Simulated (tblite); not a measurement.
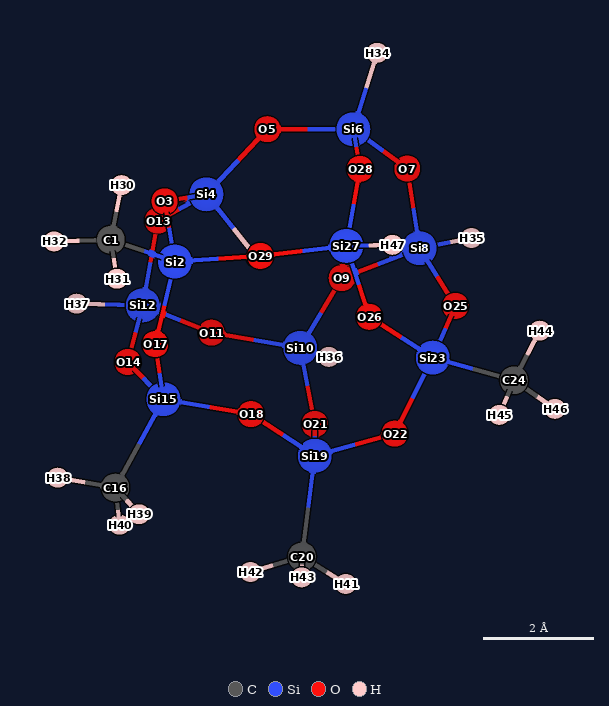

The input geometry (ball-and-stick view, seen at a tilt; atoms are numbered from 1 in the order of the input).

**C4H18O15Si10: geometry relaxation (part 1 of 2)**

System: C4H18O15Si10.
Method: GFN2-xTB geometry optimisation, gas phase (tblite 0.8.0).

**Input file**
```
{"job": {"kind": "relax", "xc": "GFN2-xTB", "basis": "xTB"}, "charge": 0, "multiplicity": 1}
C     -4.001100     1.635800     2.409600
Si    -2.528000     1.199000     1.339900
O     -2.768600     1.753200    -0.208300
Si    -1.807800     1.650900    -1.546500
O     -1.042000     3.041900    -1.947900
Si     0.355600     3.690900    -1.309800
O      1.682700     2.997500    -2.013100
Si     2.410900     1.521000    -2.172300
O      1.308900     0.401100    -2.669000
Si     1.044900    -1.198800    -2.933800
O     -0.554000    -1.472900    -3.254000
Si    -2.051500    -1.113000    -2.654200
O     -2.293500     0.543600    -2.654200
O     -2.273700    -1.740900    -1.140700
Si    -1.726000    -1.730300     0.430500
C     -2.211200    -3.342500     1.270000
O     -2.370400    -0.457700     1.286700
O     -0.090500    -1.555700     0.450000
Si     1.374600    -2.155900     0.005200
C      1.627300    -3.888800     0.647700
O      1.506800    -2.114900    -1.645900
O      2.534000    -1.130800     0.627800
Si     2.725300     0.526600     0.766300
C      4.060100     0.923600     1.986500
O      3.110500     1.103600    -0.741300
O      1.263700     1.122400     1.238300
Si     0.366300     2.442500     1.579000
O      0.386900     3.536200     0.342400
O     -1.169300     1.944000     1.956000
H     -4.147600     2.722100     2.445700
H     -3.860900     1.280600     3.434100
H     -4.918800     1.183900     2.011400
H     -0.655900     0.917600    -0.987700
H      0.380800     5.133700    -1.625200
H      3.468400     1.631600    -3.202200
H      1.835700    -1.616000    -4.117200
H     -3.056500    -1.718100    -3.555900
H     -3.296900    -3.443700     1.293200
H     -1.830600    -3.379300     2.289800
H     -1.805700    -4.197000     0.721900
H      2.618600    -4.264900     0.385100
H      0.889500    -4.579800     0.225400
H      1.534600    -3.917400     1.731100
H      4.200400     2.009600     2.075200
H      3.814400     0.535300     2.980900
H      5.017400     0.494900     1.674600
H      0.942100     3.095100     2.774400
```

The first line tells a small driver script what to run in tblite; the rest is the geometry in Å.

Launched with:
```bash
OMP_NUM_THREADS=4 python <driver script> task.json out
```

**Log**
```
step      E/eV     max force
  0   -2659.29156    2.710
  1   -2659.65599    1.518
  2   -2659.96606    1.626
  3   -2660.19249    1.569
  4   -2660.38667    1.094
  5   -2660.47931    0.534
  6   -2660.54639    0.691
  7   -2660.59676    0.587
  8   -2660.63700    0.451
  9   -2660.65441    0.211
 10   -2660.66716    0.203
 11   -2660.68205    0.240
 12   -2660.69786    0.292
 13   -2660.71066    0.198
 14   -2660.71930    0.193
 15   -2660.72589    0.173
 16   -2660.73313    0.158
 17   -2660.74094    0.167
 18   -2660.74716    0.118
 19   -2660.75129    0.104
 20   -2660.75420    0.086
 21   -2660.75548    0.082
 22   -2660.75810    0.084
 23   -2660.75931    0.088
 24   -2660.76161    0.070
 25   -2660.76275    0.072
 26   -2660.76400    0.073
 27   -2660.76551    0.097
 28   -2660.76764    0.097
 29   -2660.76970    0.073
 30   -2660.77137    0.081
 31   -2660.77286    0.089
 32   -2660.77464    0.099
 33   -2660.77667    0.076
 34   -2660.77863    0.077
 35   -2660.78039    0.087
 36   -2660.78219    0.113
 37   -2660.78412    0.112
 38   -2660.78601    0.072
 39   -2660.78760    0.066
 40   -2660.78900    0.075
 41   -2660.79045    0.097
 42   -2660.79196    0.087
 43   -2660.79337    0.056
 44   -2660.79456    0.057
 45   -2660.79555    0.063
 46   -2660.79641    0.061
 47   -2660.79725    0.056
 48   -2660.79822    0.059
 49   -2660.79947    0.069
 50   -2660.80097    0.068
 51   -2660.80246    0.065
 52   -2660.80376    0.063
 53   -2660.80496    0.071
 54   -2660.80619    0.071
 55   -2660.80747    0.058
 56   -2660.80869    0.061
 57   -2660.80982    0.070
 58   -2660.81097    0.070
 59   -2660.81221    0.072
 60   -2660.81336    0.048
 61   -2660.81421    0.048
 62   -2660.81482    0.041
 63   -2660.81536    0.040
 64   -2660.81592    0.039
 65   -2660.81649    0.039
 66   -2660.81704    0.039
 67   -2660.81754    0.046
 68   -2660.81796    0.034
 69   -2660.81831    0.029
 70   -2660.81865    0.036
 71   -2660.81904    0.035
 72   -2660.81950    0.038
 73   -2660.81998    0.034
 74   -2660.82043    0.035
 75   -2660.82082    0.040
 76   -2660.82115    0.042
 77   -2660.82146    0.032
 78   -2660.82175    0.025
 79   -2660.82204    0.026
 80   -2660.82230    0.027
 81   -2660.82254    0.026
 82   -2660.82278    0.028
 83   -2660.82304    0.026
 84   -2660.82330    0.028
 85   -2660.82349    0.022
 86   -2660.82363    0.019
```

**Trajectory as extended XYZ (Å, eV, eV/Å), 10 of the 24 frames kept, from step=0 to step=86**
```
47
Properties=species:S:1:pos:R:3:forces:R:3 step=0 energy=-2659.29156
C    -4.0011    1.6358    2.4096   -0.4640   0.1750   0.1740
Si   -2.5280    1.1990    1.3399    1.2860  -0.3780  -0.8410
O    -2.7686    1.7532   -0.2083    0.1280   0.0440  -0.3690
Si   -1.8078    1.6509   -1.5465    1.7310  -1.4240   1.5220
O    -1.0420    3.0419   -1.9479   -0.0240   0.2430   0.2410
Si    0.3556    3.6909   -1.3098   -0.1520  -0.6720   0.2190
O     1.6827    2.9975   -2.0131   -0.4850  -0.3840   0.3280
Si    2.4109    1.5210   -2.1723   -0.5960  -0.1640   0.4320
O     1.3089    0.4011   -2.6690    0.6160  -0.1750   0.0020
Si    1.0449   -1.1988   -2.9338   -0.3050   0.2120   0.5210
O    -0.5540   -1.4729   -3.2540   -0.0540   0.4390   0.5170
Si   -2.0515   -1.1130   -2.6542    0.3280   0.4980   0.4750
O    -2.2935    0.5436   -2.6542   -0.2010  -0.2030   0.1880
O    -2.2737   -1.7409   -1.1407    0.3720   0.3600  -0.2430
Si   -1.7260   -1.7303    0.4305    0.4440   1.3890  -0.4720
C    -2.2112   -3.3425    1.2700   -0.2130  -0.2100  -0.0790
O    -2.3704   -0.4577    1.2867    0.2770   0.2610  -0.4900
O    -0.0905   -1.5557    0.4500   -0.1620  -0.4550  -0.1430
Si    1.3746   -2.1559    0.0052   -0.0190   1.8430  -0.4540
C     1.6273   -3.8888    0.6477    0.1760  -0.6370  -0.0170
O     1.5068   -2.1149   -1.6459   -0.2700   0.3540  -0.0530
O     2.5340   -1.1308    0.6278   -0.5790   0.4560  -0.1690
Si    2.7253    0.5266    0.7663   -1.5640  -0.9580  -1.4420
C     4.0601    0.9236    1.9865    0.7820   0.3050   0.5630
O     3.1105    1.1036   -0.7413   -0.4470   0.0280  -0.0740
O     1.2637    1.1224    1.2383    0.3770   0.4230   0.0470
Si    0.3663    2.4425    1.5790   -0.5150  -0.5340  -0.4470
O     0.3869    3.5362    0.3424    0.0100  -0.3650  -0.5380
O    -1.1693    1.9440    1.9560    0.1690  -0.1200  -0.6190
H    -4.1476    2.7221    2.4457    0.0320  -0.4100   0.0100
H    -3.8609    1.2806    3.4341   -0.0560   0.1030  -0.3320
H    -4.9188    1.1839    2.0114    0.3480   0.1830   0.2040
H    -0.6559    0.9176   -0.9877   -0.0190  -0.0190   0.0630
H     0.3808    5.1337   -1.6252   -0.0420  -0.7250   0.1320
H     3.4684    1.6316   -3.2022   -0.4070   0.0710   0.5510
H     1.8357   -1.6160   -4.1172   -0.4440   0.0440   0.5710
H    -3.0565   -1.7181   -3.5559    0.5150   0.3430   0.4640
H    -3.2969   -3.4437    1.2932    0.2130  -0.0870   0.1060
H    -1.8306   -3.3793    2.2898   -0.1180  -0.0090  -0.1730
H    -1.8057   -4.1970    0.7219   -0.1170   0.1990   0.1680
H     2.6186   -4.2649    0.3851   -0.2240   0.0380   0.0950
H     0.8895   -4.5798    0.2254    0.2310   0.2340   0.1340
H     1.5346   -3.9174    1.7311    0.0110  -0.0120  -0.1250
H     4.2004    2.0096    2.0752   -0.0640  -0.4230  -0.0190
H     3.8144    0.5353    2.9809    0.1230   0.1160  -0.3340
H     5.0174    0.4949    1.6746   -0.2450   0.1090   0.1800
H     0.9421    3.0951    2.7744   -0.3830  -0.1080  -0.4740
47
Properties=species:S:1:pos:R:3:forces:R:3 step=3 energy=-2660.19249
C    -3.9921    1.6350    2.3980    0.5100  -0.1410  -0.3430
Si   -2.4766    1.1892    1.2960   -0.6950   0.3410   0.0850
O    -2.7510    1.7519   -0.2352    0.2160  -0.0910  -0.0590
Si   -1.7087    1.5773   -1.4718   -0.1840   0.2690  -0.3490
O    -1.0556    3.0300   -1.9186   -0.2440  -0.6170   0.2660
Si    0.3379    3.6474   -1.3022   -0.2970  -0.1370  -0.1080
O     1.6448    2.9605   -1.9881   -0.2520  -0.1230   0.0430
Si    2.3735    1.5185   -2.1478    0.0320   0.0180  -0.0740
O     1.3478    0.3845   -2.6685   -0.0920  -0.0140  -0.0510
Si    1.0209   -1.1827   -2.9058    0.0040   0.0600  -0.0340
O    -0.5542   -1.4340   -3.2105   -0.0720   0.2620   0.1480
Si   -2.0327   -1.0734   -2.6281   -0.0060   0.2550   0.0150
O    -2.2978    0.5456   -2.6185    0.2180   0.4380   0.5070
O    -2.2418   -1.7100   -1.1489    0.0910   0.1480   0.0800
Si   -1.7104   -1.6702    0.3999   -0.1420  -0.6410   0.1170
C    -2.2150   -3.3246    1.2554    0.0640   0.4020  -0.1480
O    -2.3450   -0.4328    1.2484    0.1600   0.1280  -0.1530
O    -0.0971   -1.5776    0.4405    0.0310   0.1850   0.0170
Si    1.3708   -2.0832   -0.0211   -0.2030  -0.9940   0.1010
C     1.6335   -3.8812    0.6391   -0.0300   0.5840  -0.1330
O     1.4872   -2.0856   -1.6455   -0.0040   0.0570   0.0300
O     2.4917   -1.1061    0.6151   -0.0010  -0.0990   0.0300
Si    2.6667    0.4954    0.7050    0.6710   0.6880   0.6730
C     4.0634    0.9229    1.9805   -0.5430  -0.2510  -0.5480
O     3.0738    1.1028   -0.7482   -0.0660  -0.0380  -0.0230
O     1.2815    1.1500    1.2398   -0.0570  -0.0840  -0.0480
Si    0.3425    2.4216    1.5431    0.2250   0.1420  -0.0860
O     0.3857    3.4967    0.3153   -0.0590  -0.1820   0.0290
O    -1.1585    1.9297    1.9064   -0.0250  -0.1290  -0.1830
H    -4.1465    2.7044    2.4461    0.0630   0.0970  -0.0640
H    -3.8630    1.2855    3.4155    0.1360  -0.0600  -0.0420
H    -4.9037    1.1919    2.0209   -0.0140  -0.0730  -0.1120
H    -0.6081    0.8846   -0.9594    1.2160  -0.7890   0.6020
H     0.3770    5.0696   -1.6137   -0.0470  -0.3370   0.0390
H     3.4311    1.6386   -3.1516   -0.1770   0.1230   0.3060
H     1.7959   -1.6128   -4.0669   -0.2440  -0.0690   0.2220
H    -3.0112   -1.6876   -3.5151    0.2130   0.1880   0.1900
H    -3.2899   -3.4509    1.3011   -0.0560   0.0410  -0.0140
H    -1.8398   -3.3782    2.2757   -0.0150   0.1460  -0.1250
H    -1.8119   -4.1854    0.7294    0.0120   0.1330  -0.0810
H     2.6134   -4.2671    0.3891    0.0680   0.0270  -0.0360
H     0.8994   -4.5677    0.2297   -0.0110   0.1260  -0.0730
H     1.5357   -3.9181    1.7218    0.0110   0.1110  -0.1080
H     4.1970    1.9937    2.0740   -0.0770   0.0410  -0.0940
H     3.8219    0.5403    2.9656   -0.0670  -0.0530  -0.0450
H     5.0129    0.4981    1.6855    0.0740  -0.0560  -0.0420
H     0.9044    3.0834    2.7281   -0.3370  -0.0330  -0.3240
47
Properties=species:S:1:pos:R:3:forces:R:3 step=5 energy=-2660.47931
C    -3.9669    1.6294    2.3769   -0.1460   0.0600   0.0450
Si   -2.4832    1.2007    1.2739   -0.3300   0.0710   0.0600
O    -2.7305    1.7470   -0.2530    0.0250  -0.0110   0.0400
Si   -1.6529    1.5421   -1.4398    0.3170  -0.2220   0.2600
O    -1.0762    2.9919   -1.8903   -0.1090  -0.2040  -0.1100
Si    0.3100    3.6138   -1.3030   -0.2190  -0.0430  -0.0550
O     1.6094    2.9348   -1.9737   -0.0880   0.0720  -0.1830
Si    2.3532    1.5164   -2.1368    0.0530  -0.0300   0.0240
O     1.3628    0.3769   -2.6727   -0.2970   0.1950  -0.1500
Si    1.0079   -1.1704   -2.8901    0.0600  -0.0410   0.0270
O    -0.5589   -1.3978   -3.1805   -0.0620   0.1100  -0.1700
Si   -2.0225   -1.0351   -2.6101   -0.0870   0.1890   0.0960
O    -2.2889    0.5709   -2.5739    0.1080   0.2550  -0.0030
O    -2.2211   -1.6860   -1.1498   -0.1540  -0.0760   0.1040
Si   -1.7080   -1.6686    0.3916   -0.0640  -0.3150   0.2520
C    -2.2164   -3.2987    1.2410   -0.0920  -0.1240   0.0650
O    -2.3224   -0.4132    1.2186    0.0040  -0.0300   0.0090
O    -0.0994   -1.5798    0.4368    0.0260   0.1570   0.0910
Si    1.3589   -2.0914   -0.0280    0.0350  -0.3640   0.2470
C     1.6366   -3.8543    0.6283    0.0370  -0.1560   0.0320
O     1.4772   -2.0690   -1.6436    0.1080  -0.2300   0.0850
O     2.4678   -1.0959    0.6098    0.0460  -0.0190   0.0380
Si    2.6666    0.5091    0.7055    0.3660   0.0340   0.3880
C     4.0444    0.9123    1.9546    0.1340   0.0170   0.0830
O     3.0525    1.1005   -0.7517    0.2100  -0.0210   0.1460
O     1.2893    1.1591    1.2386   -0.0500  -0.2430   0.0130
Si    0.3388    2.4136    1.5191    0.0050  -0.0900   0.0280
O     0.3815    3.4687    0.2999   -0.0620   0.2080   0.0470
O    -1.1540    1.9153    1.8695   -0.1040  -0.0390   0.0480
H    -4.1408    2.6982    2.4416    0.1380   0.0590  -0.1220
H    -3.8544    1.2845    3.4005    0.2600  -0.0910  -0.1100
H    -4.8934    1.1925    2.0193    0.0790  -0.0780  -0.1740
H    -0.5210    0.8267   -0.9131    0.2990  -0.2140   0.1940
H     0.3716    5.0175   -1.6061   -0.0960   0.0740  -0.0740
H     3.4038    1.6509   -3.1090    0.2020   0.1880  -0.0840
H     1.7614   -1.6170   -4.0299    0.0070  -0.2140  -0.2000
H    -2.9763   -1.6605   -3.4838   -0.1090   0.0610  -0.0890
H    -3.2883   -3.4510    1.3038   -0.0690   0.1490  -0.0940
H    -1.8451   -3.3674    2.2604    0.0620   0.2390  -0.0460
H    -1.8148   -4.1695    0.7283    0.0360   0.1600  -0.1570
H     2.6127   -4.2645    0.3891    0.0340   0.1530  -0.0740
H     0.9052   -4.5516    0.2279   -0.0290   0.1470  -0.1140
H     1.5370   -3.9102    1.7099    0.0060   0.2120  -0.0580
H     4.1895    1.9843    2.0665   -0.1240  -0.0230  -0.1690
H     3.8211    0.5400    2.9516   -0.1680  -0.0850  -0.1340
H     5.0115    0.4971    1.6882   -0.0710  -0.0570  -0.1500
H     0.8650    3.0776    2.6872   -0.1250   0.2090   0.0990
47
Properties=species:S:1:pos:R:3:forces:R:3 step=8 energy=-2660.63700
C    -3.9703    1.6331    2.3701   -0.0620   0.0160  -0.0130
Si   -2.5084    1.2066    1.2671    0.2560  -0.1680   0.0000
O    -2.7161    1.7426   -0.2588    0.0520  -0.0450   0.0200
Si   -1.5872    1.4955   -1.3887    0.1180  -0.1230   0.1460
O    -1.0965    2.9513   -1.8892    0.1130  -0.0570  -0.0540
Si    0.2761    3.5942   -1.3087    0.0750   0.0670   0.0150
O     1.5805    2.9257   -1.9865   -0.0140  -0.0530  -0.0680
Si    2.3495    1.5127   -2.1263    0.0270  -0.0070  -0.0090
O     1.3391    0.3937   -2.6907   -0.0260   0.0170   0.0050
Si    1.0075   -1.1708   -2.8782    0.0120  -0.0280  -0.0160
O    -0.5673   -1.3641   -3.1812    0.0200   0.0700   0.0080
Si   -2.0269   -0.9990   -2.5901   -0.0180  -0.0960   0.0070
O    -2.2709    0.6077   -2.5526    0.1430  -0.0930  -0.0210
O    -2.2268   -1.6810   -1.1382   -0.0770  -0.0160   0.0000
Si   -1.7102   -1.6862    0.4068    0.0600   0.2940  -0.1120
C    -2.2271   -3.2985    1.2407   -0.0170  -0.0090   0.0090
O    -2.3125   -0.4064    1.2056   -0.1110  -0.0780   0.1230
O    -0.0977   -1.5680    0.4455   -0.0020  -0.0520   0.0710
Si    1.3566   -2.1132   -0.0111    0.0230   0.3920  -0.0750
C     1.6425   -3.8586    0.6266    0.0020  -0.0410   0.0070
O     1.4813   -2.0838   -1.6329   -0.0350  -0.0150  -0.0150
O     2.4600   -1.0936    0.6120    0.0790  -0.0740   0.0660
Si    2.6896    0.5104    0.7304   -0.2880  -0.2120  -0.2760
C     4.0534    0.9095    1.9540    0.0880   0.0160   0.0770
O     3.0620    1.0978   -0.7382    0.0250   0.0290  -0.0200
O     1.2883    1.1388    1.2410   -0.0460  -0.0170   0.0710
Si    0.3344    2.3992    1.5084   -0.0700  -0.0140   0.0370
O     0.3711    3.4741    0.2987   -0.0640   0.0060   0.0310
O    -1.1634    1.9034    1.8552    0.0030   0.0180   0.0840
H    -4.1238    2.7036    2.4261    0.0050   0.0430  -0.0310
H    -3.8203    1.2734    3.3814    0.0930  -0.0310  -0.0380
H    -4.8825    1.1838    1.9989   -0.0530  -0.0110  -0.0430
H    -0.4430    0.7724   -0.8652   -0.0690   0.0060   0.0790
H     0.3549    4.9975   -1.6115   -0.1500   0.0760  -0.0880
H     3.4109    1.6798   -3.0930    0.0760   0.1160   0.0320
H     1.7416   -1.6441   -4.0302   -0.0490  -0.1270  -0.0280
H    -2.9694   -1.6353   -3.4753   -0.0900   0.1340  -0.0180
H    -3.2987   -3.4352    1.2950   -0.0860   0.0390  -0.0300
H    -1.8406   -3.3362    2.2514    0.0120   0.0330   0.0830
H    -1.8122   -4.1467    0.7091   -0.0080  -0.0270  -0.0640
H     2.6203   -4.2482    0.3797    0.0850   0.0110  -0.0450
H     0.9026   -4.5313    0.2127   -0.0390  -0.0670  -0.0580
H     1.5384   -3.8842    1.7029    0.0130   0.0000   0.1120
H     4.1735    1.9814    2.0445    0.0240   0.0840  -0.0250
H     3.8021    0.5287    2.9345   -0.0230  -0.0610   0.0960
H     5.0077    0.4886    1.6721    0.0970  -0.0480  -0.0600
H     0.8281    3.0988    2.6757   -0.1040   0.1060   0.0300
```

Time and hardware: the GFN2-xTB geometry optimisation behind this (47 atoms in its input) needed 20 s of wall time on 4 threads of Intel Xeon Platinum 8259CL, with a peak memory of 0.19 GiB. The host was shared with other jobs.
